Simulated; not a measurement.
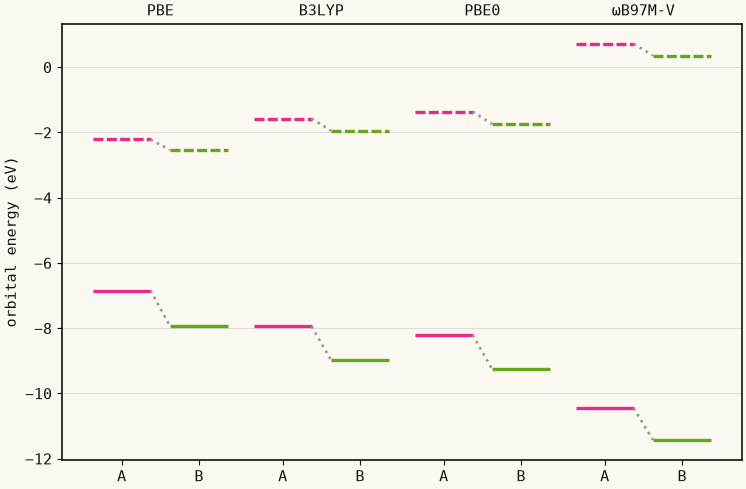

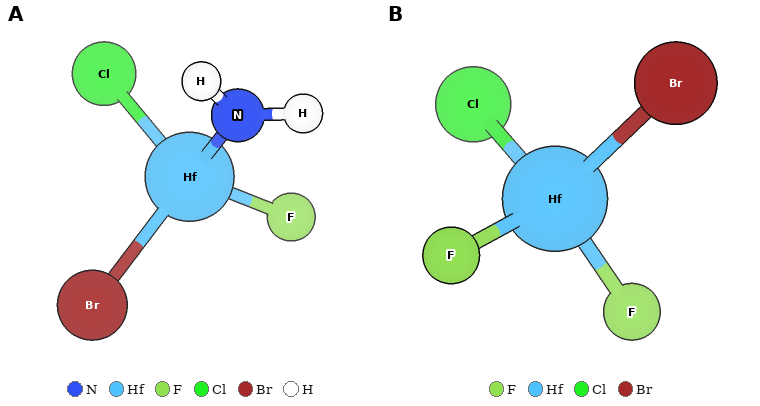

One change: A, HfNH₂BrClF (SMILES [NH2][Hf@]([F])([Cl])[Br]), becomes B, HfBrClF₂ (SMILES [F][Hf]([F])([Cl])[Br]). NH₂ on Hf is replaced by F. HOMO (solid) and LUMO (dashed) computed in def2-TZVPP at PBE0-D4/def2-TZVP geometries, both minima by their frequencies, gas phase. Empty levels above zero depend strongly on the basis.

> What does the change do to HOMO and LUMO?

PBE: the HOMO falls by 1.09 eV, the LUMO falls by 0.32 eV, and the separation goes from 4.64 to 5.40 eV. B3LYP: the HOMO falls by 1.02 eV, the LUMO falls by 0.37 eV, and the separation goes from 6.37 to 7.03 eV. PBE0: the HOMO falls by 1.04 eV, the LUMO falls by 0.38 eV, and the separation goes from 6.85 to 7.51 eV. ωB97M-V: the HOMO falls by 0.98 eV, the LUMO falls by 0.36 eV, and the separation goes from 11.17 to 11.79 eV.

> Do the functionals agree on the effect?

They agree on the direction for both levels; the HOMO shift lies between −1.09 and −0.98 eV and the LUMO shift between −0.38 and −0.32 eV, while the separations themselves differ by up to 6.5 eV between functionals.

Known limits of this run: core potentials past krypton; spin-orbit coupling is left out, and with Hf it can shift these values.
